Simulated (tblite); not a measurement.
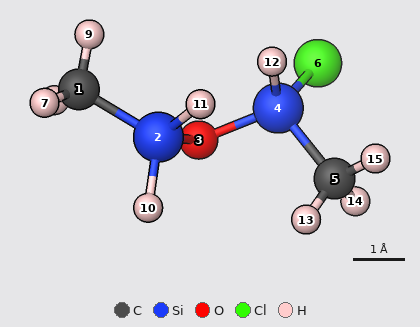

The structure as given in the input (ball-and-stick view, seen at a tilt; atoms are numbered from 1 in the order of the input). Bond lengths as drawn: Cl–Si 2.08 Å, C–H 1.10 to 1.13 Å, C–Si 1.84 to 1.87 Å, H–Si 1.48 Å and O–Si 1.72 Å.

Run report: C2H9ClOSi2, geometry relaxation

The run: geometry relaxation of C2H9ClOSi2. Method and program: GFN2-xTB geometry optimisation, gas phase (tblite 0.8.0).

It belongs to a series of runs on one base structure; here: H on Si replaced by Cl.

### Output
```
step      E/eV     max force
  0    -572.87499    2.823
  1    -573.12517    1.926
  2    -573.29052    0.927
  3    -573.36144    0.883
  4    -573.44632    0.661
  5    -573.48644    0.727
  6    -573.58710    0.694
  7    -573.63854    0.598
  8    -573.67136    0.383
  9    -573.70102    0.423
 10    -573.73373    0.518
 11    -573.76952    0.585
 12    -573.80402    0.413
 13    -573.83027    0.391
 14    -573.84899    0.398
 15    -573.87236    0.424
 16    -573.90223    0.522
 17    -573.92282    0.355
 18    -573.93326    0.259
 19    -573.94214    0.220
 20    -573.95252    0.411
 21    -573.96418    0.468
 22    -573.97296    0.312
 23    -573.97639    0.184
 24    -573.97694    0.227
 25    -573.97960    0.104
 26    -573.98122    0.094
 27    -573.98377    0.125
 28    -573.98565    0.154
 29    -573.98714    0.125
 30    -573.98801    0.076
 31    -573.98873    0.076
 32    -573.98963    0.095
 33    -573.99071    0.091
 34    -573.99166    0.069
 35    -573.99227    0.049
 36    -573.99261    0.043
 37    -573.99287    0.041
 38    -573.99315    0.041
 39    -573.99350    0.046
 40    -573.99392    0.055
 41    -573.99436    0.065
 42    -573.99476    0.053
 43    -573.99511    0.048
 44    -573.99544    0.044
 45    -573.99587    0.058
 46    -573.99626    0.060
 47    -573.99682    0.055
 48    -573.99744    0.067
 49    -573.99820    0.069
 50    -573.99906    0.087
 51    -573.99988    0.077
 52    -574.00044    0.051
 53    -574.00079    0.043
 54    -574.00107    0.056
 55    -574.00139    0.083
 56    -574.00138    0.093
 57    -574.00220    0.072
 58    -574.00276    0.058
 59    -574.00346    0.071
 60    -574.00417    0.078
 61    -574.00491    0.071
 62    -574.00568    0.049
 63    -574.00621    0.038
 64    -574.00651    0.051
 65    -574.00665    0.052
 66    -574.00701    0.054
 67    -574.00745    0.043
 68    -574.00795    0.040
 69    -574.00827    0.048
 70    -574.00855    0.049
 71    -574.00901    0.041
 72    -574.00949    0.062
 73    -574.01007    0.067
 74    -574.01066    0.052
 75    -574.01128    0.049
 76    -574.01187    0.073
 77    -574.01249    0.067
 78    -574.01308    0.051
 79    -574.01381    0.066
 80    -574.01433    0.067
 81    -574.01601    0.097
 82    -574.01798    0.126
 83    -574.01605    0.305
 84    -574.02000    0.057
 85    -574.02043    0.053
 86    -574.02086    0.062
 87    -574.02111    0.049
 88    -574.02206    0.041
 89    -574.02240    0.042
 90    -574.02270    0.042
 91    -574.02295    0.046
 92    -574.02320    0.033
 93    -574.02337    0.032
 94    -574.02352    0.020
 95    -574.02362    0.021
 96    -574.02370    0.020
 97    -574.02380    0.023
 98    -574.02398    0.025
 99    -574.02426    0.028
100    -574.02456    0.027
101    -574.02476    0.027
102    -574.02488    0.025
103    -574.02499    0.022
104    -574.02515    0.027
105    -574.02536    0.030
106    -574.02557    0.040
107    -574.02576    0.035
108    -574.02597    0.042
109    -574.02624    0.034
110    -574.02669    0.044
111    -574.02712    0.045
112    -574.02741    0.038
113    -574.02764    0.040
114    -574.02781    0.035
115    -574.02807    0.036
116    -574.02885    0.062
117    -574.03011    0.126
118    -574.03161    0.162
119    -574.03322    0.155
120    -574.03487    0.120
121    -574.03370    0.246
122    -574.03474    0.222
123    -574.03363    0.225
124    -574.03777    0.041
125    -574.03859    0.109
126    -574.03946    0.132
127    -574.04066    0.107
128    -574.04171    0.064
129    -574.04269    0.090
130    -574.04423    0.119
131    -574.04594    0.084
132    -574.04626    0.159
133    -574.04721    0.092
134    -574.04751    0.064
135    -574.04779    0.046
136    -574.04790    0.061
137    -574.04809    0.035
138    -574.04833    0.028
139    -574.04852    0.024
140    -574.04873    0.034
141    -574.04892    0.039
142    -574.04911    0.031
143    -574.04927    0.032
144    -574.04934    0.027
145    -574.04940    0.023
146    -574.04943    0.014
147    -574.04947    0.011
148    -574.04949    0.012
149    -574.04954    0.015
150    -574.04957    0.014
151    -574.04960    0.011
152    -574.04963    0.011
153    -574.04964    0.011
154    -574.04965    0.008
```

### Trajectory as extended XYZ (Å, eV, eV/Å), 7 of the 155 frames kept, from step=0 to step=154
```
15
Properties=species:S:1:pos:R:3:forces:R:3 step=0 energy=-572.87499
C    -2.8085   -0.0805   -0.2144   -1.0610   0.8490  -0.6130
Si   -1.0620   -0.6227    0.0011    1.1980  -0.7450  -0.7090
O     0.0056    0.1850   -1.0804    0.2030   0.2740   2.8020
Si    1.2103    0.9318   -0.1084   -0.8040   0.3380  -1.1520
C     2.5810   -0.3053    0.1860    0.7430  -0.5460  -0.6820
Cl    1.9979    2.6399   -0.9883   -0.6210  -0.9130   0.3820
H    -3.5212   -0.8248    0.1762    0.3780   0.5320  -0.2590
H    -2.9932    0.0824   -1.2959   -0.2080  -0.1420   0.6820
H    -2.9708    0.8951    0.2899   -0.1190  -0.6740  -0.3040
H    -0.8906   -2.0786   -0.2219    0.1170   0.4270  -0.1110
H    -0.7087   -0.3635    1.4135   -0.1870  -0.3060  -0.1740
H     0.5683    1.1810    1.1964    0.4350   0.6620  -0.3850
H     2.2144   -1.3597    0.1411    0.3750   0.9380   0.2480
H     3.2994   -0.1793   -0.6729   -0.3310  -0.3120   1.1160
H     3.0737   -0.0927    1.1560   -0.1190  -0.3820  -0.8420
15
Properties=species:S:1:pos:R:3:forces:R:3 step=26 energy=-573.98122
C    -2.8991   -0.0682   -0.3194   -0.0200   0.0050  -0.0190
Si   -1.2104   -0.7836    0.1409    0.0220   0.0240   0.0250
O    -0.0710    0.3543   -0.1236    0.0030   0.0160   0.0420
Si    1.3677    1.0647    0.0862   -0.0140   0.0590  -0.0340
C     2.7192   -0.2632    0.1731   -0.0100  -0.0230  -0.0190
Cl    1.5921    2.2833   -1.4995    0.0100  -0.0680   0.0540
H    -3.6824   -0.7291    0.0393   -0.0350   0.0100  -0.0260
H    -3.0200    0.0318   -1.3938    0.0050   0.0010  -0.0320
H    -3.0681    0.9123    0.1171    0.0350  -0.0030   0.0300
H    -0.8520   -1.9357   -0.6948    0.0050   0.0510   0.0560
H    -1.1504   -1.0862    1.5741    0.0280  -0.0530  -0.0170
H     1.2975    1.8750    1.2972   -0.0540   0.0070  -0.0150
H     2.2513   -1.2430    0.1719    0.0550  -0.0750  -0.0130
H     3.4045   -0.2154   -0.6675    0.0030  -0.0050  -0.0290
H     3.3166   -0.1891    1.0768   -0.0320   0.0530  -0.0020
15
Properties=species:S:1:pos:R:3:forces:R:3 step=51 energy=-573.99988
C    -2.8625   -0.0308   -0.3414    0.0040   0.0180  -0.0040
Si   -1.2290   -0.8208    0.2024   -0.0440   0.0100  -0.0620
O    -0.1019    0.3556    0.2695   -0.0120  -0.0230   0.0010
Si    1.3462    1.0559    0.1295   -0.0140   0.0000   0.0090
C     2.7255   -0.2470    0.1620    0.0020  -0.0090   0.0100
Cl    1.3866    2.0126   -1.6413   -0.0190   0.0170   0.0180
H    -3.7033   -0.6733   -0.0967    0.0150  -0.0030   0.0000
H    -2.8936    0.1487   -1.4128    0.0290   0.0140  -0.0030
H    -3.0187    0.9245    0.1539   -0.0110  -0.0150  -0.0010
H    -0.7502   -1.8312   -0.7459   -0.0290   0.0010   0.0180
H    -1.3073   -1.3437    1.5649    0.0290  -0.0240   0.0490
H     1.3708    2.0222    1.2202    0.0210   0.0020  -0.0330
H     2.3100   -1.2506    0.1813   -0.0240  -0.0100  -0.0240
H     3.3696   -0.1675   -0.7087    0.0330  -0.0160   0.0030
H     3.3534   -0.1466    1.0411    0.0190   0.0390   0.0190
15
Properties=species:S:1:pos:R:3:forces:R:3 step=77 energy=-574.01249
C    -2.7972    0.0341   -0.3471    0.0030   0.0280   0.0070
Si   -1.2601   -0.8830    0.2657    0.0270   0.0410  -0.0450
O    -0.0746    0.2252    0.4425    0.0290  -0.0330   0.0180
Si    1.2991    1.0080    0.1134   -0.0360  -0.0430  -0.0020
C     2.7544   -0.2107    0.1521    0.0120  -0.0160   0.0020
Cl    1.1109    1.8131   -1.7225    0.0310   0.0170  -0.0050
H    -3.6735   -0.6060   -0.3526    0.0040  -0.0130   0.0010
H    -2.6494    0.4031   -1.3593   -0.0190   0.0100   0.0030
H    -3.0142    0.8922    0.2837   -0.0290   0.0070  -0.0010
H    -0.8114   -1.8692   -0.7196    0.0060  -0.0400   0.0160
H    -1.3883   -1.4476    1.6067   -0.0270  -0.0160   0.0220
H     1.3372    2.0655    1.1129    0.0230   0.0150  -0.0120
H     2.3867   -1.2336    0.1649    0.0050  -0.0120  -0.0140
H     3.4138   -0.1054   -0.7046   -0.0180   0.0320  -0.0120
H     3.3622   -0.0777    1.0416   -0.0110   0.0250   0.0220
15
Properties=species:S:1:pos:R:3:forces:R:3 step=103 energy=-574.02499
C    -2.7605    0.1126   -0.3440    0.0040  -0.0010   0.0090
Si   -1.3311   -0.9376    0.3222    0.0070  -0.0030  -0.0150
O    -0.0046   -0.0013    0.4984   -0.0170   0.0010   0.0020
Si    1.2624    0.9052    0.0787    0.0080  -0.0040   0.0180
C     2.8362   -0.1520    0.1298    0.0010  -0.0020  -0.0020
Cl    0.9647    1.6149   -1.7840    0.0010  -0.0010  -0.0050
H    -3.6030   -0.5079   -0.6344    0.0040  -0.0010   0.0060
H    -2.4564    0.6881   -1.2150    0.0040  -0.0110  -0.0020
H    -3.1166    0.8167    0.4035    0.0020   0.0200   0.0000
H    -0.9667   -2.0022   -0.6156   -0.0120  -0.0160   0.0080
H    -1.5627   -1.4257    1.6810    0.0010  -0.0030  -0.0100
H     1.2470    2.0203    1.0157   -0.0010   0.0170  -0.0040
H     2.5971   -1.2090    0.0465    0.0030  -0.0020  -0.0140
H     3.5244    0.0987   -0.6724   -0.0040   0.0140   0.0080
H     3.3654   -0.0127    1.0676    0.0000  -0.0070   0.0020
15
Properties=species:S:1:pos:R:3:forces:R:3 step=128 energy=-574.04171
C    -2.7423    0.1330   -0.3389   -0.0200   0.0040  -0.0400
Si   -1.3654   -0.9727    0.3453   -0.0250  -0.0160   0.0170
O     0.0338   -0.1380    0.4506    0.0240   0.0500  -0.0320
Si    1.2437    0.8551    0.0565    0.0120   0.0290  -0.0200
C     2.8754   -0.1043    0.1198   -0.0150  -0.0340  -0.0040
Cl    0.9532    1.5643   -1.8096   -0.0270  -0.0230   0.0150
H    -3.6714   -0.4210   -0.4493    0.0460   0.0210  -0.0070
H    -2.4783    0.5357   -1.3155   -0.0230  -0.0010   0.0520
H    -2.9418    0.9737    0.3225    0.0220  -0.0040  -0.0370
H    -1.0879   -2.1109   -0.5332   -0.0070   0.0040   0.0050
H    -1.6242   -1.3584    1.7313    0.0240  -0.0240   0.0180
H     1.1658    1.9749    0.9872   -0.0110  -0.0090  -0.0010
H     2.7700   -1.0895   -0.3288    0.0000  -0.0040   0.0100
H     3.6728    0.4110   -0.4084   -0.0290   0.0290   0.0400
H     3.1924   -0.2449    1.1487    0.0300  -0.0200  -0.0160
15
Properties=species:S:1:pos:R:3:forces:R:3 step=154 energy=-574.04965
C    -2.7031    0.1572   -0.3356    0.0010   0.0030  -0.0010
Si   -1.3861   -1.0015    0.3787   -0.0010  -0.0030  -0.0010
O     0.0540   -0.2319    0.4205   -0.0020   0.0000   0.0000
Si    1.2153    0.8167    0.0297    0.0030   0.0030   0.0000
C     2.8830   -0.0739    0.1164    0.0070  -0.0030  -0.0020
Cl    0.8896    1.4820   -1.8449    0.0000   0.0000  -0.0030
H    -3.6759   -0.3233   -0.3776    0.0010   0.0010   0.0020
H    -2.4455    0.4702   -1.3447    0.0020  -0.0020  -0.0020
H    -2.8048    1.0575    0.2657   -0.0060   0.0000   0.0020
H    -1.1793   -2.1796   -0.4649    0.0030   0.0000   0.0030
H    -1.6255   -1.3344    1.7824   -0.0020   0.0000   0.0000
H     1.0839    1.9446    0.9447    0.0020  -0.0030   0.0010
H     2.9193   -0.9227   -0.5628   -0.0010   0.0070   0.0030
H     3.6977    0.5942   -0.1473   -0.0020  -0.0030   0.0000
H     3.0727   -0.4473    1.1179   -0.0040  -0.0010  -0.0020
```

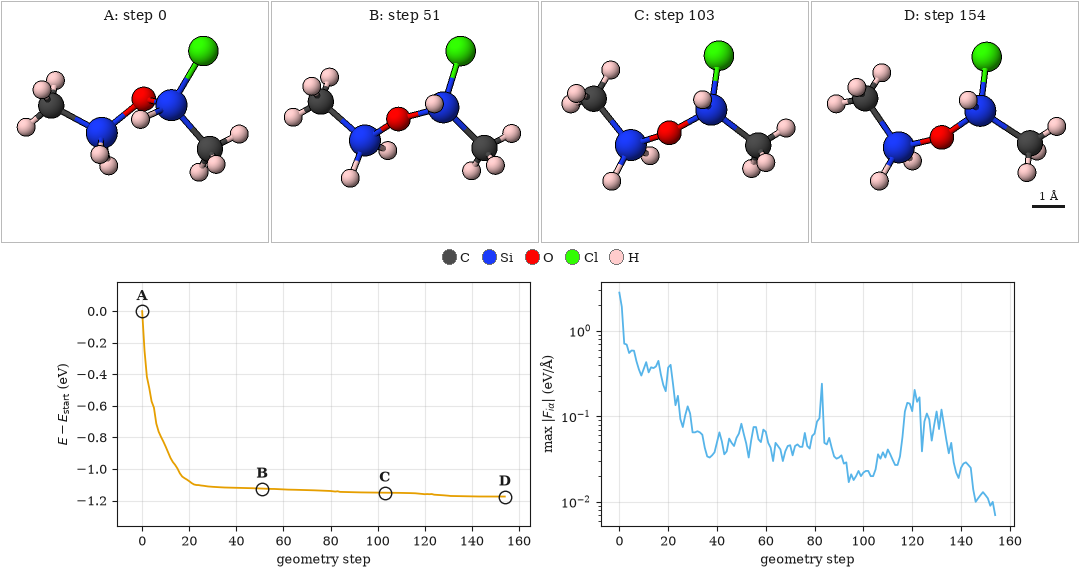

Frames of the relaxation (ball-and-stick view, seen at a tilt) above the curves, on which the letters mark them (steps are counted from 0).

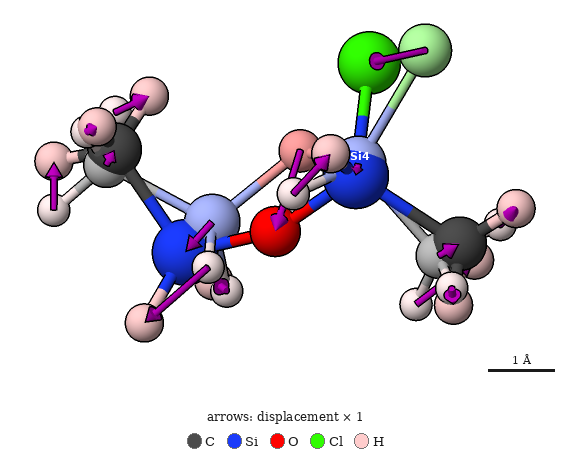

Start (faint) and end (solid) with the displacements as pink arrows, at true length (ball-and-stick view, seen at a tilt). The two geometries are laid on each other by the best rigid fit. After 154 geometry steps the energy has fallen by 1.175 eV. The largest force component goes from 2.8 to 0.007 eV/Å. The atom that moves furthest after the best rigid fit is Cl6 (1.78 Å). Largest moves by element: Cl 1.78 Å, O 1.55 Å, H 1.40 Å, Si 0.62 Å, C 0.39 Å. Among the contacts that change: O3–Si4 1.719 → 1.613 Å, Si2–O3 1.721 → 1.633 Å, Si4–Cl6 2.077 → 2.016 Å, C1–Si2 1.841 → 1.894 Å. Among the angles that change: Si2–O3–Si4 106.5° → 159.2°, O3–Si2–H11 111.7° → 103.1°, C5–Si4–H12 106.9° → 114.5°. (Atoms are counted from 1 in the order of the input.)

The run was set up as follows.

### Input file
```
{"job": {"kind": "relax", "xc": "GFN2-xTB", "basis": "xTB"}, "charge": 0, "multiplicity": 1}
C     -2.808500    -0.080500    -0.214400
Si    -1.062000    -0.622700     0.001100
O      0.005600     0.185000    -1.080400
Si     1.210300     0.931800    -0.108400
C      2.581000    -0.305300     0.186000
Cl     1.997900     2.639900    -0.988300
H     -3.521200    -0.824800     0.176200
H     -2.993200     0.082400    -1.295900
H     -2.970800     0.895100     0.289900
H     -0.890600    -2.078600    -0.221900
H     -0.708700    -0.363500     1.413500
H      0.568300     1.181000     1.196400
H      2.214400    -1.359700     0.141100
H      3.299400    -0.179300    -0.672900
H      3.073700    -0.092700     1.156000
```

The first line tells a small driver script what to run in tblite; the rest is the geometry in Å.

Launch command:
```bash
OMP_NUM_THREADS=1 python <driver script> task.json out
```

### Summary

- outcome: converged
- total energy: −574.0497 eV
- hardware: 1 CPU thread, shared host
- wall time: 1.1 s
- peak memory: 0.18 GiB

Hardware used: one thread of Arm Neoverse V2. The machine was shared with other jobs.
